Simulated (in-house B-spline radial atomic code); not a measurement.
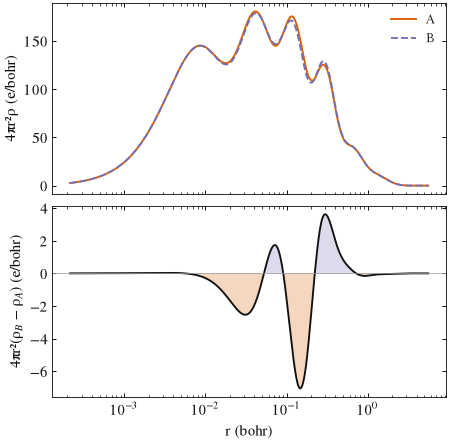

The neptunium ion Np⁷⁺ was computed in two configurations: [Kr] 4d9 4f14 5s2 5p6 5d10 5f1 6s2 6p6 (4d3/2: 4, 4d5/2: 5, 5f5/2: 0.4286, 5f7/2: 0.5714); [Ne] 3s2 3p5 3d10 4s2 4p6 4d10 4f14 5s2 5p6 5d10 5f1 6s2 6p6 (3p1/2: 2, 3p3/2: 3, 5f5/2: 0.4286, 5f7/2: 0.5714). Computed with an in-house B-spline radial code: Dirac-Hartree-Fock, average of configuration, Fermi nucleus, basis-set limit.

The plot shows both radial densities and the radial density of run B less that of run A; on the logarithmic r axis, areas aren't charges.

**Assign A and B and describe the change of the density.**

A is [Kr] 4d9 4f14 5s2 5p6 5d10 5f1 6s2 6p6 (4d3/2: 4, 4d5/2: 5, 5f5/2: 0.4286, 5f7/2: 0.5714); B is [Ne] 3s2 3p5 3d10 4s2 4p6 4d10 4f14 5s2 5p6 5d10 5f1 6s2 6p6 (3p1/2: 2, 3p3/2: 3, 5f5/2: 0.4286, 5f7/2: 0.5714). B holds 0.73 electrons more than A where the difference is positive (most at r = 0.30 bohr) and 0.73 electrons fewer where it is negative (most at r = 0.15 bohr), with no net change. The energy of B less that of A is 3679 eV.

Time and hardware: of two timed runs behind this, the shorter took 1.6 s of wall time and the longer 1.7 s, on one thread (processor not recorded).
